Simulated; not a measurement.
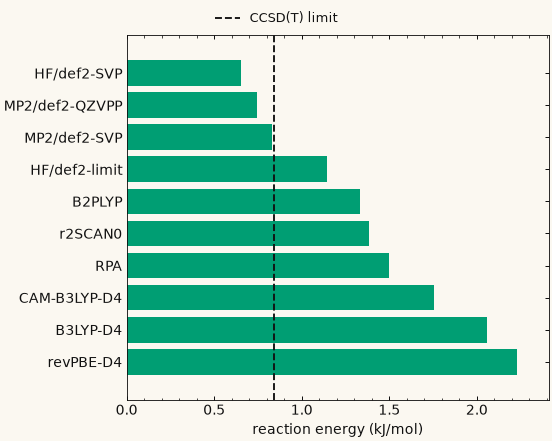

Electronic reaction energy of SiPH₅SeO (OP[SiH2][SeH]) + SiPH₅ ([SiH3]P) → SiPH₅Se (P[SiH2][SeH]) + SiPH₅O (OP[SiH3]) (SMILES in brackets) at several levels (functionals in def2-TZVPP unless a basis is named), isolated molecules at PBE0-D4 triple-zeta geometries, minima by their frequencies, no zero-point or thermal terms. The line is frozen-core CCSD(T) at the basis limit (MP2 extrapolated from triple and quadruple zeta, plus CCSD(T) less MP2 in a smaller set). B2PLYP and RPA hold a correlation term that converges slowly with the basis, so part of the distance to the limit is basis error. No dispersion term is added to B2PLYP and r2SCAN0. The distance of HF/def2-SVP, MP2/def2-QZVPP and MP2/def2-SVP to the limit includes basis error.

Question: What range do the values span, the line included?

Answer: From 0.7 kJ/mol (HF/def2-SVP) to 2.2 kJ/mol (revPBE-D4).

Question: Give the values.

Answer:
```
         level  kJ/mol  less CCSD(T) limit
   HF/def2-SVP     0.7                −0.2
MP2/def2-QZVPP     0.7                −0.1
  MP2/def2-SVP     0.8                 0.0
 HF/def2-limit     1.1                 0.3
        B2PLYP     1.3                 0.5
       r2SCAN0     1.4                 0.5
           RPA     1.5                 0.7
  CAM-B3LYP-D4     1.8                 0.9
      B3LYP-D4     2.1                 1.2
     revPBE-D4     2.2                 1.4
 CCSD(T) limit     0.8                 0.0
```

Known limits of this run: no scalar relativity up to krypton; outer-core shells are correlated without core-valence functions, which makes the correlated values less sure; one conformer of each flexible molecule.
